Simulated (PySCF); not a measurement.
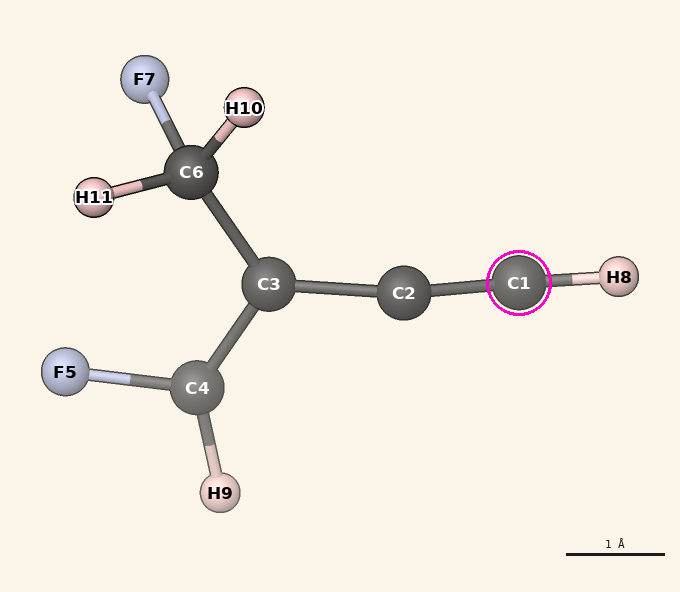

Orthographic view. Atoms fade into the background with distance from the viewer. Geometry: a frame of a GFN2-xTB molecular-dynamics simulation, not a minimum.

Which atoms are bonded to the circled atom?

Answer. The circled atom is C1; it is bonded to C2, H8.

Of C6 and F7, which is nearer the viewer?

Answer. C6; the bond to F7 points away from the viewer, so it looks shorter than its 1.40 Å.

What is the shortest path along bonds from the circled atom to C4?

Answer. C1–C2–C3–C4, 3 bonds; through space the two are 3.48 Å apart.

Which atom is farthest from the viewer?

Answer. H9, 1.1 Å behind the mean position.

Time and hardware: the PBE0/pcSseg-1 NMR shielding run behind this (11 atoms in its input) took 30 s (wall time) on one thread (processor not recorded).
